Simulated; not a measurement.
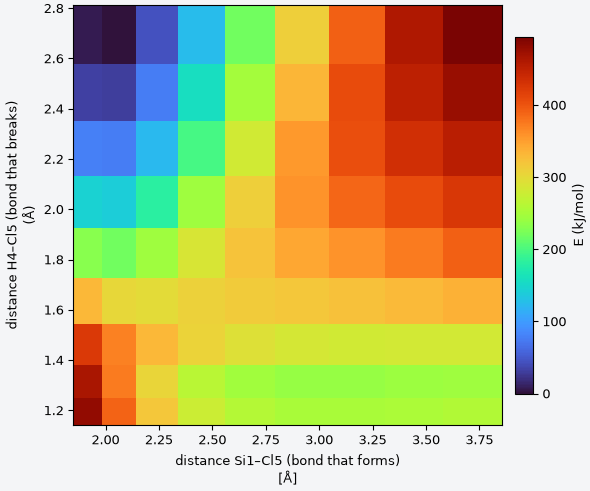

Energy landscape of the reacting system ClF₂HSi (fragments F₂Si + ClH where the first distance is long, ClF₂HSi where the second is long). First axis: distance Si1–Cl5 (bond that forms). Second axis: distance H4–Cl5 (bond that breaks). Relaxed at each point: all other coordinates. The grid has 9 × 9 points. Points are written as (first, second). Energies: kJ/mol, counted from the lowest grid point. Energies and slopes of some neighbouring points disagree (a jump in structure or state, or too coarse a mesh). The reference is spin-restricted, so regions where a bond is pulled apart into radicals lie too high. All numbers below come from RKS r2SCAN0-D4/def2-SVP.

Drawn: one coloured cell a grid point. 

Q: Describe this landscape.

A: The lowest grid point is at (2.051 Å, 2.697 Å). It lies at the edge of the scanned range, so the true minimum may lie outside. Some other grid points that lie below all their computed neighbours, which need not make them true minima: (3.173 Å, 1.308 Å) (239 kJ/mol higher). The highest grid point, (3.717 Å, 2.697 Å), lies 495 kJ/mol above the lowest.

Grid values (kJ/mol):

```tsv
second ↓, first →	1.917	2.051	2.235	2.445	2.674	2.917	3.173	3.440	3.717
2.697	7	0	44	125	219	310	392	461	495
2.466	32	29	76	157	248	334	407	452	477
2.244	77	76	122	199	282	355	405	433	454
2.031	144	141	180	245	310	358	387	407	427
1.828	231	220	244	286	322	344	359	373	391
1.637	331	303	300	308	314	318	323	330	338
1.462	424	369	331	307	292	284	282	283	283
1.308	465	374	304	264	246	239	239	242	245
1.197	481	389	318	278	259	252	252	254	258
```

The input of one point:

```yaml
crystal:
  periodic: [false, false, false]
  atoms:
    - { symbol: Si, position_ang: [0.068218, -0.033341, 0.086884] }
    - { symbol: F, position_ang: [-0.9281, -0.334712, 1.289637] }
    - { symbol: F, position_ang: [0.579163, -1.479911, -0.333189] }
    - { symbol: H, position_ang: [1.109764, 0.873443, 0.414363] }
    - { symbol: Cl, position_ang: [-0.829043, 0.97452, -1.4577] }
basis:
  gaussian: { orbitals: def2-SVP }
hamiltonian:
  xc: { name: r2SCAN0 }
  dispersion: d4
output:
  forces: true
relax:
  f_tol: 0.02
  max_steps: 50
  escape_saddle: false
  constraints: [{ distance: [0, 4] }, { distance: [3, 4] }]
scf:
  lower_state_search: "off"
```

Each point was launched as `dft run input.yaml --threads 1 --pin off --max-ram 2560MiB --backend cpu --events-out ev --progress --plain --runs-dir out`. Time for the 81 points that were run: 16 min on 1 thread of Arm Neoverse V2 (shared host).
